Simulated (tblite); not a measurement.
## Geometry relaxation of C$_{3}$H$_{5}$AlF$_{3}$N (part 1 of 3)

C$_{3}$H$_{5}$AlF$_{3}$N, computed with GFN2-xTB geometry optimisation, gas phase (tblite 0.8.0).

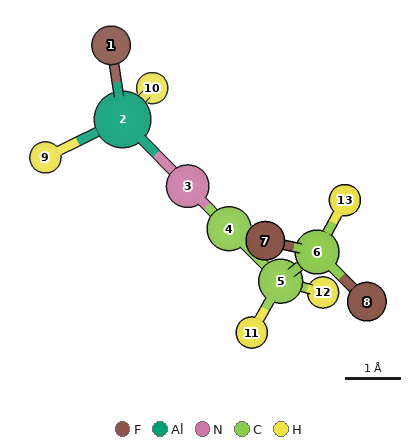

Figure 1. The input geometry (ball-and-stick view, seen at a tilt; atoms are numbered from 1 in the order of the input). Sticks mark near contacts. Bond lengths as drawn: Al–F 1.81 Å, Al–H 1.59 to 1.60 Å, Al–N 1.85 Å, C–C 1.47 to 1.52 Å, C–F 1.37 to 1.39 Å, C–H 1.10 to 1.12 Å and C–N 1.17 Å.

Input
```
{"job": {"kind": "relax", "xc": "GFN2-xTB", "basis": "xTB"}, "charge": 0, "multiplicity": 1}
F      3.300000    -1.670600     0.880300
Al     2.919200    -0.263500    -0.200400
N      1.116000     0.139100    -0.071400
C     -0.020600     0.403200    -0.010200
C     -1.449600     0.713700     0.099300
C     -2.194500    -0.353100     0.888100
F     -1.711600    -0.392500     2.185600
F     -3.533300    -0.050000     0.921700
H      3.789700     0.992900     0.270600
H      3.284700    -0.643100    -1.695300
H     -1.571200     1.702100     0.582000
H     -1.874400     0.769900    -0.931900
H     -2.058800    -1.347600     0.427900
```

The first line tells a small driver script what to run in tblite; the rest is the geometry in Å.

Run on 1 CPU thread, shared host.

Command:
```bash
OMP_NUM_THREADS=1 python <driver script> task.json out
```

Output
```
step      E/eV     max force
  0    -740.52110    4.130
  1    -740.77126    7.631
  2    -741.03977    3.357
  3    -741.16585    0.805
  4    -741.19154    0.572
  5    -741.21337    0.344
  6    -741.22200    0.268
  7    -741.22847    0.214
  8    -741.23332    0.234
  9    -741.23743    0.182
 10    -741.24056    0.135
 11    -741.24364    0.183
 12    -741.24781    0.207
 13    -741.25287    0.186
 14    -741.25725    0.161
 15    -741.25954    0.088
 16    -741.26054    0.077
 17    -741.26121    0.061
 18    -741.26181    0.060
 19    -741.26247    0.061
 20    -741.26296    0.051
 21    -741.26319    0.032
 22    -741.26330    0.029
 23    -741.26341    0.027
 24    -741.26352    0.027
 25    -741.26360    0.030
 26    -741.26365    0.030
 27    -741.26372    0.030
 28    -741.26387    0.047
 29    -741.26411    0.062
 30    -741.26443    0.058
 31    -741.26472    0.043
 32    -741.26493    0.041
 33    -741.26511    0.041
 34    -741.26535    0.047
 35    -741.26562    0.045
 36    -741.26587    0.045
 37    -741.26616    0.060
 38    -741.26658    0.068
 39    -741.26710    0.069
 40    -741.26761    0.056
 41    -741.26801    0.051
 42    -741.26836    0.057
 43    -741.26878    0.054
 44    -741.26932    0.067
 45    -741.26931    0.108
 46    -741.26999    0.068
 47    -741.27021    0.063
 48    -741.27085    0.051
 49    -741.27114    0.051
 50    -741.27163    0.058
 51    -741.27212    0.071
 52    -741.27262    0.074
 53    -741.27288    0.051
 54    -741.27313    0.048
 55    -741.27336    0.033
 56    -741.27365    0.031
 57    -741.27386    0.037
 58    -741.27434    0.063
 59    -741.27502    0.103
 60    -741.27614    0.146
 61    -741.27794    0.158
 62    -741.27970    0.181
 63    -741.27810    0.363
 64    -741.28358    0.132
 65    -741.28497    0.133
 66    -741.28850    0.161
 67    -741.29245    0.229
 68    -741.29421    0.255
 69    -741.30267    0.260
 70    -741.30690    0.172
 71    -741.30777    0.551
 72    -741.31347    0.139
 73    -741.31555    0.108
 74    -741.31866    0.182
 75    -741.31933    0.087
 76    -741.32079    0.083
 77    -741.32185    0.105
 78    -741.32321    0.098
 79    -741.32447    0.121
 80    -741.32592    0.127
 81    -741.32762    0.136
 82    -741.32954    0.120
 83    -741.33131    0.152
 84    -741.33236    0.086
 85    -741.33328    0.100
 86    -741.33438    0.110
 87    -741.33583    0.111
 88    -741.33705    0.143
 89    -741.33774    0.139
 90    -741.33815    0.077
 91    -741.33843    0.049
 92    -741.33859    0.024
 93    -741.33867    0.020
 94    -741.33873    0.026
 95    -741.33882    0.031
 96    -741.33896    0.034
 97    -741.33916    0.033
 98    -741.33934    0.032
 99    -741.33947    0.028
100    -741.33958    0.031
101    -741.33969    0.037
102    -741.33984    0.034
103    -741.34005    0.036
104    -741.34027    0.040
105    -741.34051    0.044
106    -741.34081    0.046
107    -741.34121    0.059
108    -741.34186    0.061
109    -741.34291    0.079
110    -741.34419    0.113
111    -741.34539    0.119
112    -741.34639    0.065
113    -741.34668    0.128
114    -741.34696    0.065
115    -741.34710    0.037
116    -741.34728    0.033
117    -741.34762    0.048
118    -741.34791    0.046
119    -741.34872    0.054
120    -741.34965    0.042
121    -741.35040    0.102
122    -741.35072    0.061
123    -741.35160    0.082
124    -741.35220    0.068
125    -741.35286    0.040
126    -741.35304    0.033
127    -741.35313    0.023
128    -741.35322    0.019
129    -741.35334    0.036
130    -741.35355    0.051
131    -741.35379    0.051
132    -741.35402    0.035
133    -741.35415    0.030
134    -741.35422    0.020
135    -741.35428    0.019
136    -741.35435    0.031
137    -741.35445    0.049
138    -741.35456    0.049
139    -741.35467    0.030
140    -741.35472    0.013
141    -741.35474    0.007
```

Trajectory as extended XYZ (Å, eV, eV/Å), 37 of the 142 frames kept, from step=0 to step=141
```
13
Properties=species:S:1:pos:R:3:forces:R:3 step=0 energy=-740.52110
F     3.3000   -1.6706    0.8803   -0.9200   1.6540  -1.1820
Al    2.9192   -0.2635   -0.2004    3.6080  -1.8400   0.8060
N     1.1160    0.1391   -0.0714   -3.5460   0.8650   0.1500
C    -0.0206    0.4032   -0.0102    1.0370  -0.3040   0.1150
C    -1.4496    0.7137    0.0993    1.0320   0.4030  -0.7590
C    -2.1945   -0.3531    0.8881   -0.1950  -0.1760   0.8280
F    -1.7116   -0.3925    2.1856   -0.7280   0.0390  -1.1710
F    -3.5333   -0.0500    0.9217    1.1150  -0.2320   0.1510
H     3.7897    0.9929    0.2706   -0.8020  -0.1670   0.0220
H     3.2847   -0.6431   -1.6953   -0.6990   0.0840   0.2690
H    -1.5712    1.7021    0.5820    0.0860  -0.3080  -0.0940
H    -1.8744    0.7699   -0.9319    0.2120  -0.0210   0.5690
H    -2.0588   -1.3476    0.4279   -0.1990   0.0030   0.2960
13
Properties=species:S:1:pos:R:3:forces:R:3 step=4 energy=-741.19154
F     3.2545   -1.6102    0.8396   -0.2470  -0.0610   0.0990
Al    3.0823   -0.3245   -0.1824    0.5090   0.1260  -0.2280
N     1.0677    0.1499   -0.0691    0.1740  -0.0710   0.0120
C    -0.0442    0.4092   -0.0030   -0.0070   0.0460   0.0040
C    -1.4381    0.7234    0.0868    0.1140  -0.0410  -0.0410
C    -2.1830   -0.3550    0.8877   -0.0130  -0.0200   0.0290
F    -1.7395   -0.3906    2.1575   -0.0720   0.0170  -0.0340
F    -3.4971   -0.0548    0.9307    0.0620   0.0220   0.0100
H     3.7480    0.9859    0.2763   -0.2040   0.0980   0.1500
H     3.2460   -0.6422   -1.6824   -0.2720  -0.0750  -0.0420
H    -1.5648    1.6914    0.5783    0.0060   0.0630   0.0580
H    -1.8673    0.7703   -0.9166   -0.0280   0.0380  -0.0610
H    -2.0690   -1.3523    0.4431   -0.0220  -0.1430   0.0440
13
Properties=species:S:1:pos:R:3:forces:R:3 step=8 energy=-741.23332
F     3.2108   -1.6071    0.8455   -0.0820   0.0580  -0.0370
Al    3.1572   -0.3237   -0.2015   -0.2190  -0.0090   0.0810
N     1.0827    0.1429   -0.0665    0.0160   0.0090   0.0030
C    -0.0287    0.4115   -0.0045    0.1410  -0.0440  -0.0280
C    -1.4271    0.7227    0.0820   -0.0100  -0.0780   0.0540
C    -2.1796   -0.3608    0.8850    0.0670   0.0430  -0.0620
F    -1.7479   -0.3883    2.1572    0.0180   0.0010   0.0250
F    -3.4911   -0.0500    0.9293    0.0170   0.0150  -0.0620
H     3.7185    1.0107    0.3024   -0.0090   0.0790   0.0440
H     3.2024   -0.6550   -1.6984   -0.0530  -0.0260  -0.0840
H    -1.5614    1.6907    0.5831    0.0480  -0.0890  -0.0170
H    -1.8670    0.7764   -0.9202    0.0730   0.0110   0.0400
H    -2.0733   -1.3695    0.4532   -0.0080   0.0290   0.0430
13
Properties=species:S:1:pos:R:3:forces:R:3 step=12 energy=-741.24781
F     3.1725   -1.5980    0.8442   -0.0760   0.0470  -0.0220
Al    3.1213   -0.3121   -0.1996    0.0480   0.0800  -0.0900
N     1.1062    0.1402   -0.0661    0.0360   0.0150  -0.0190
C    -0.0058    0.4027   -0.0089   -0.1320  -0.0200   0.0470
C    -1.4068    0.7074    0.0843    0.0910   0.0380  -0.0500
C    -2.1697   -0.3609    0.8826   -0.0120  -0.0680   0.0660
F    -1.7471   -0.3855    2.1597   -0.0220   0.0250  -0.0050
F    -3.4814   -0.0425    0.9110    0.0620   0.0430  -0.0290
H     3.7024    1.0349    0.3213   -0.1120  -0.1430  -0.0730
H     3.1713   -0.6643   -1.7178   -0.0590   0.0710   0.1850
H    -1.5456    1.6716    0.5848    0.0890   0.0300   0.0590
H    -1.8475    0.7797   -0.9142    0.0520  -0.0470  -0.0460
H    -2.0744   -1.3727    0.4652    0.0350  -0.0720  -0.0210
13
Properties=species:S:1:pos:R:3:forces:R:3 step=16 energy=-741.26054
F     3.1194   -1.5770    0.8363   -0.0230  -0.0370   0.0370
Al    3.1028   -0.2946   -0.2086   -0.0200  -0.0610   0.0430
N     1.1236    0.1435   -0.0688    0.0020   0.0110  -0.0170
C     0.0085    0.3882   -0.0061    0.0370   0.0000   0.0070
C    -1.3844    0.6964    0.0843   -0.0280   0.0050   0.0150
C    -2.1568   -0.3682    0.8821   -0.0210   0.0100  -0.0110
F    -1.7510   -0.3790    2.1635   -0.0020  -0.0060   0.0110
F    -3.4620   -0.0282    0.8891   -0.0460  -0.0130   0.0000
H     3.6653    1.0339    0.3251    0.0050   0.0430  -0.0400
H     3.1293   -0.6587   -1.7051   -0.0040   0.0520  -0.0380
H    -1.5120    1.6573    0.5959    0.0430   0.0210   0.0140
H    -1.8181    0.7738   -0.9167    0.0120  -0.0280  -0.0220
H    -2.0691   -1.3871    0.4754    0.0430   0.0010   0.0010
13
Properties=species:S:1:pos:R:3:forces:R:3 step=20 energy=-741.26296
F     3.1056   -1.5829    0.8441   -0.0150  -0.0140   0.0140
Al    3.0967   -0.3010   -0.2033    0.0220   0.0180  -0.0120
N     1.1275    0.1466   -0.0731   -0.0060   0.0010   0.0020
C     0.0119    0.3863   -0.0034   -0.0250  -0.0040  -0.0020
C    -1.3821    0.6962    0.0861    0.0260  -0.0060   0.0030
C    -2.1588   -0.3678    0.8819    0.0220   0.0090   0.0080
F    -1.7541   -0.3788    2.1647   -0.0290   0.0090  -0.0030
F    -3.4656   -0.0306    0.8853    0.0280  -0.0420  -0.0060
H     3.6592    1.0391    0.3150   -0.0050  -0.0200  -0.0160
H     3.1216   -0.6450   -1.7080   -0.0040   0.0130   0.0070
H    -1.4972    1.6588    0.5997   -0.0130  -0.0110  -0.0310
H    -1.8095    0.7670   -0.9197    0.0080   0.0160   0.0380
H    -2.0594   -1.3875    0.4772   -0.0090   0.0320   0.0000
13
Properties=species:S:1:pos:R:3:forces:R:3 step=24 energy=-741.26352
F     3.0989   -1.5843    0.8463   -0.0060   0.0110  -0.0100
Al    3.0980   -0.3020   -0.2031   -0.0130  -0.0120   0.0040
N     1.1285    0.1471   -0.0739    0.0050  -0.0070   0.0020
C     0.0126    0.3846   -0.0031    0.0210   0.0020   0.0020
C    -1.3795    0.6956    0.0876   -0.0130   0.0040   0.0080
C    -2.1563   -0.3672    0.8830   -0.0040  -0.0050  -0.0010
F    -1.7584   -0.3768    2.1670   -0.0020   0.0060   0.0150
F    -3.4641   -0.0365    0.8823   -0.0140  -0.0020  -0.0130
H     3.6571    1.0380    0.3109    0.0140   0.0000   0.0040
H     3.1186   -0.6400   -1.7079    0.0030  -0.0030  -0.0070
H    -1.4956    1.6591    0.5969   -0.0050   0.0170   0.0050
H    -1.8071    0.7680   -0.9166   -0.0100   0.0020  -0.0080
H    -2.0571   -1.3850    0.4770    0.0230  -0.0140   0.0000
13
Properties=species:S:1:pos:R:3:forces:R:3 step=27 energy=-741.26372
F     3.0957   -1.5845    0.8467   -0.0050  -0.0030  -0.0010
Al    3.0968   -0.3035   -0.2031    0.0050   0.0150  -0.0100
N     1.1298    0.1461   -0.0740   -0.0160  -0.0020   0.0030
C     0.0141    0.3846   -0.0026   -0.0220   0.0160   0.0070
C    -1.3792    0.6965    0.0890    0.0030   0.0050  -0.0020
C    -2.1560   -0.3676    0.8842    0.0030   0.0040  -0.0090
F    -1.7612   -0.3750    2.1698   -0.0140   0.0010  -0.0180
F    -3.4651   -0.0405    0.8791    0.0100  -0.0060  -0.0090
H     3.6589    1.0370    0.3090    0.0090  -0.0080   0.0060
H     3.1185   -0.6381   -1.7087    0.0010  -0.0100  -0.0060
H    -1.4963    1.6617    0.5959    0.0040  -0.0070   0.0070
H    -1.8077    0.7689   -0.9156    0.0030  -0.0070   0.0080
H    -2.0525   -1.3852    0.4767    0.0200   0.0020   0.0220
13
Properties=species:S:1:pos:R:3:forces:R:3 step=31 energy=-741.26472
F     3.0747   -1.5826    0.8438    0.0020  -0.0180   0.0020
Al    3.0934   -0.3042   -0.2087    0.0160   0.0050  -0.0140
N     1.1269    0.1402   -0.0717   -0.0120   0.0280   0.0040
C     0.0145    0.3922    0.0033   -0.0310  -0.0020  -0.0090
C    -1.3787    0.7034    0.0955    0.0030   0.0000  -0.0130
C    -2.1515   -0.3682    0.8847    0.0080   0.0040   0.0200
F    -1.7821   -0.3636    2.1775    0.0060   0.0210   0.0040
F    -3.4656   -0.0629    0.8551    0.0170  -0.0260  -0.0240
H     3.6729    1.0274    0.3061    0.0010  -0.0010   0.0030
H     3.1172   -0.6364   -1.7157   -0.0020  -0.0070   0.0040
H    -1.4984    1.6713    0.5967   -0.0050  -0.0300   0.0300
H    -1.8102    0.7711   -0.9079    0.0160   0.0010  -0.0130
H    -2.0174   -1.3872    0.4879   -0.0170   0.0250   0.0060
13
Properties=species:S:1:pos:R:3:forces:R:3 step=35 energy=-741.26562
F     3.0559   -1.5835    0.8396    0.0110  -0.0020  -0.0170
Al    3.0930   -0.3054   -0.2149   -0.0140  -0.0180   0.0260
N     1.1229    0.1430   -0.0689    0.0290   0.0300  -0.0080
C     0.0113    0.3980    0.0059    0.0450  -0.0010  -0.0040
C    -1.3797    0.7087    0.0995   -0.0130  -0.0110   0.0090
C    -2.1455   -0.3677    0.8877   -0.0190  -0.0100  -0.0230
F    -1.7991   -0.3464    2.1862   -0.0030   0.0330  -0.0080
F    -3.4637   -0.0887    0.8275   -0.0260  -0.0010   0.0150
H     3.6853    1.0189    0.3047   -0.0010  -0.0030  -0.0070
H     3.1148   -0.6375   -1.7214    0.0000  -0.0030   0.0000
H    -1.5017    1.6725    0.6061   -0.0110   0.0010   0.0110
H    -1.8086    0.7739   -0.9051   -0.0080   0.0170  -0.0020
H    -1.9893   -1.3852    0.4998    0.0110  -0.0320   0.0060
13
Properties=species:S:1:pos:R:3:forces:R:3 step=39 energy=-741.26710
F     3.0369   -1.5909    0.8308    0.0060  -0.0330   0.0130
Al    3.0894   -0.3106   -0.2177    0.0200   0.0260  -0.0350
N     1.1275    0.1616   -0.0682   -0.0050   0.0330  -0.0100
C     0.0137    0.4069    0.0078   -0.0560   0.0340   0.0220
C    -1.3817    0.7120    0.1041    0.0470   0.0000  -0.0230
C    -2.1438   -0.3705    0.8869    0.0110  -0.0110   0.0080
F    -1.8225   -0.3115    2.1926   -0.0390  -0.0220  -0.0440
F    -3.4678   -0.1257    0.7956    0.0400  -0.0060   0.0100
H     3.7011    1.0068    0.3004   -0.0100  -0.0180  -0.0030
H     3.1118   -0.6403   -1.7274   -0.0100  -0.0010   0.0290
H    -1.5097    1.6694    0.6246    0.0100  -0.0220  -0.0460
H    -1.8075    0.7838   -0.9025   -0.0030   0.0220   0.0380
H    -1.9518   -1.3906    0.5193   -0.0120  -0.0010   0.0420
13
Properties=species:S:1:pos:R:3:forces:R:3 step=43 energy=-741.26878
F     3.0038   -1.6012    0.8177    0.0100   0.0060  -0.0160
Al    3.0872   -0.3158   -0.2267   -0.0200  -0.0270   0.0370
N     1.1302    0.1906   -0.0682    0.0160   0.0350  -0.0040
C     0.0146    0.4256    0.0149    0.0460   0.0020  -0.0230
C    -1.3804    0.7168    0.1109   -0.0420  -0.0020   0.0140
C    -2.1353   -0.3758    0.8867   -0.0060  -0.0030   0.0140
F    -1.8669   -0.2702    2.2000   -0.0030  -0.0430   0.0330
F    -3.4628   -0.1807    0.7455    0.0210   0.0020  -0.0240
H     3.7230    0.9854    0.2948    0.0080   0.0050   0.0070
H     3.1029   -0.6443   -1.7325   -0.0090  -0.0080  -0.0160
H    -1.5174    1.6668    0.6383    0.0030   0.0420   0.0020
H    -1.8077    0.8018   -0.8916   -0.0170  -0.0130  -0.0390
H    -1.8955   -1.3984    0.5568   -0.0090   0.0040   0.0160
13
Properties=species:S:1:pos:R:3:forces:R:3 step=47 energy=-741.27021
F     2.9711   -1.6138    0.8045    0.0020  -0.0020  -0.0030
Al    3.0801   -0.3239   -0.2313    0.0040   0.0130   0.0000
N     1.1360    0.2280   -0.0700    0.0180   0.0310   0.0020
C     0.0176    0.4466    0.0188    0.0040   0.0000  -0.0340
C    -1.3815    0.7221    0.1184    0.0230   0.0190   0.0070
C    -2.1263   -0.3813    0.8913    0.0110   0.0140  -0.0140
F    -1.9144   -0.2407    2.2122   -0.0090  -0.0070   0.0090
F    -3.4512   -0.2360    0.6896   -0.0320   0.0050   0.0070
H     3.7457    0.9645    0.2895    0.0010  -0.0200   0.0110
H     3.0907   -0.6481   -1.7398   -0.0170  -0.0100   0.0020
H    -1.5217    1.6707    0.6489   -0.0180   0.0140   0.0080
H    -1.8095    0.8157   -0.8853   -0.0010  -0.0580   0.0250
H    -1.8409   -1.4033    0.5996    0.0130   0.0010  -0.0210
13
Properties=species:S:1:pos:R:3:forces:R:3 step=51 energy=-741.27212
F     2.9458   -1.6265    0.7898   -0.0130   0.0070   0.0030
Al    3.0742   -0.3294   -0.2352   -0.0040  -0.0110   0.0020
N     1.1487    0.2832   -0.0740   -0.0190   0.0100  -0.0210
C     0.0239    0.4701    0.0121    0.0210   0.0240   0.0630
C    -1.3775    0.7280    0.1274   -0.0210  -0.0360   0.0070
C    -2.1172   -0.3844    0.8949   -0.0110  -0.0150   0.0140
F    -1.9605   -0.2229    2.2213    0.0110   0.0260  -0.0090
F    -3.4395   -0.2797    0.6441    0.0290   0.0060   0.0090
H     3.7652    0.9397    0.2921    0.0220  -0.0020   0.0120
H     3.0692   -0.6576   -1.7424   -0.0170   0.0000  -0.0090
H    -1.5289    1.6766    0.6571    0.0010  -0.0230  -0.0180
H    -1.8132    0.8074   -0.8735   -0.0110  -0.0080  -0.0100
H    -1.7946   -1.4039    0.6327    0.0120   0.0210  -0.0430
13
Properties=species:S:1:pos:R:3:forces:R:3 step=55 energy=-741.27336
F     2.9162   -1.6345    0.7790   -0.0200   0.0070   0.0080
Al    3.0673   -0.3346   -0.2397   -0.0040   0.0110   0.0070
N     1.1557    0.3243   -0.0798    0.0090   0.0050  -0.0010
C     0.0290    0.4918    0.0198    0.0000  -0.0130   0.0190
C    -1.3759    0.7280    0.1356    0.0040   0.0200  -0.0140
C    -2.1092   -0.3889    0.8995    0.0100   0.0060  -0.0110
F    -1.9984   -0.2001    2.2267    0.0150  -0.0140  -0.0170
F    -3.4246   -0.3192    0.6048    0.0110  -0.0160   0.0260
H     3.7850    0.9186    0.2938    0.0190  -0.0220  -0.0010
H     3.0488   -0.6627   -1.7469   -0.0130   0.0060  -0.0080
H    -1.5334    1.6760    0.6624   -0.0310   0.0090   0.0040
H    -1.8146    0.8026   -0.8645    0.0110  -0.0030  -0.0220
H    -1.7503   -1.4007    0.6558   -0.0100   0.0020   0.0100
13
Properties=species:S:1:pos:R:3:forces:R:3 step=59 energy=-741.27502
F     2.8701   -1.6364    0.7709   -0.0270   0.0090   0.0050
Al    3.0564   -0.3375   -0.2440   -0.0030  -0.0260  -0.0100
N     1.1639    0.3723   -0.0854   -0.0590   0.0080   0.0570
C     0.0353    0.5147    0.0367    0.0200   0.0540  -0.0860
C    -1.3740    0.7359    0.1412   -0.0200  -0.0380   0.0240
C    -2.0950   -0.3913    0.9012   -0.0410  -0.0380   0.0260
F    -2.0306   -0.1828    2.2292    0.0410  -0.0140  -0.0400
F    -3.4046   -0.3697    0.5715    0.0260   0.0050   0.0120
H     3.8218    0.8819    0.2975    0.0180  -0.0100  -0.0100
H     3.0176   -0.6644   -1.7543   -0.0090   0.0220   0.0220
H    -1.5553    1.6821    0.6653   -0.0040  -0.0100  -0.0380
H    -1.8097    0.7907   -0.8631    0.0580   0.0340   0.0130
H    -1.7003   -1.3951    0.6799    0.0000   0.0040   0.0250
13
Properties=species:S:1:pos:R:3:forces:R:3 step=63 energy=-741.27810
F     2.6458   -1.6263    0.7525   -0.0240   0.0110  -0.0190
Al    2.9930   -0.3513   -0.2546    0.0220   0.0820   0.1900
N     1.1932    0.5718   -0.0794    0.3560  -0.0220   0.0680
C     0.0617    0.6179    0.0666   -0.2750   0.0750   0.0650
C    -1.3589    0.7407    0.1563    0.0240   0.0030  -0.0910
C    -2.0402   -0.4196    0.9073    0.2150   0.0460  -0.0730
F    -2.0981   -0.1523    2.2189   -0.0260   0.1370   0.2730
F    -3.3055   -0.5375    0.4762   -0.2630   0.0170  -0.0800
H     3.9473    0.7306    0.2988   -0.0460  -0.0840  -0.0680
H     2.8577   -0.6380   -1.7568    0.0130  -0.0210  -0.1130
H    -1.6285    1.6858    0.6423    0.0380  -0.0400   0.0390
H    -1.7255    0.7689   -0.8739   -0.1840  -0.0590  -0.0410
H    -1.5464   -1.3901    0.7923    0.1500  -0.1450  -0.1480
```

The GFN2-xTB geometry optimisation behind this (13 atoms in its input) needed 1.4 s on one thread of Arm Neoverse N1, with a peak memory of 0.18 GiB. The machine was shared with other jobs, which can slow a run.
